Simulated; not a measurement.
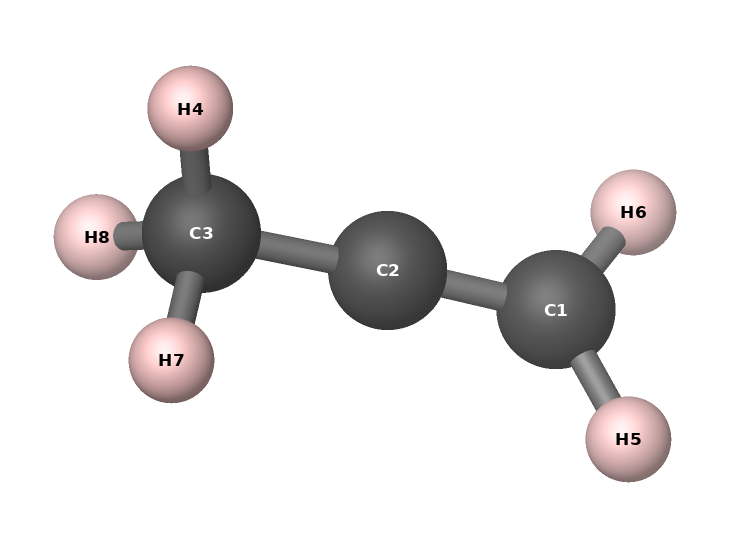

Numbered structure. The species has charge +1 and is a spin singlet. Computed geometry: PBE0-D4/def2-TZVP optimisation. No frequency run is at hand to confirm it as a minimum.

Give the bond lengths.

```tsv
bond	length (Å)
C1–C2	1.264
C1–H5	1.094
C1–H6	1.095
C2–C3	1.397
C3–H4	1.094
C3–H7	1.116
C3–H8	1.094
```

The PBE0-D4/def2-TZVP run behind this (8 atoms in its input) took 11 s (wall time) on 2 threads of Intel Xeon Platinum 8488C. The host was shared, and the program was a development build.
